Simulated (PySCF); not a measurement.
```xyz
15

C    -1.7458   -0.4927    0.4477
C    -0.7543    0.2039   -0.5037
C     0.2172   -0.7578   -1.0942
N     1.5069   -0.5674   -0.6372
Si    1.6349    0.6935    0.5304
F     2.7451    1.7809    0.1090
N     0.0454    1.1983    0.1872
H    -2.3350   -1.2250   -0.0974
H    -2.4199    0.2360    0.8942
H    -1.1961   -0.9953    1.2401
H    -1.3416    0.7057   -1.2906
H    -0.0844   -1.7122   -1.4819
H     2.1917   -1.2572   -0.8889
H     2.0148    0.3052    1.8782
H    -0.4834    1.8924    0.6850
```

Geometry: GFN2-xTB.

The calculation used PySCF 2.14.0, density-fitted response routines, UKS B3LYP, pcH-1 on C F H N Si, non-relativistic, mean-field spin-orbit, GIAO.

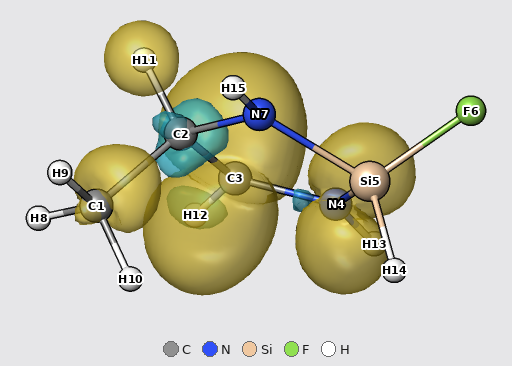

C3H8FN2Si (doublet). Isosurfaces of the spin density at +0.015 (yellow) and −0.015 e/Å³ (cyan), seen from one side.

Which atoms carry the spin?

Answer. The unpaired spin (1 electron) lies mostly on C3 (about 0.6) and N4 (about 0.2), in electrons by Hirshfeld's partition.

The PySCF run behind this (15 atoms in its input) took 82 s on one thread of Arm Neoverse V1, with a peak memory of 0.97 GiB. The host was shared with other jobs.
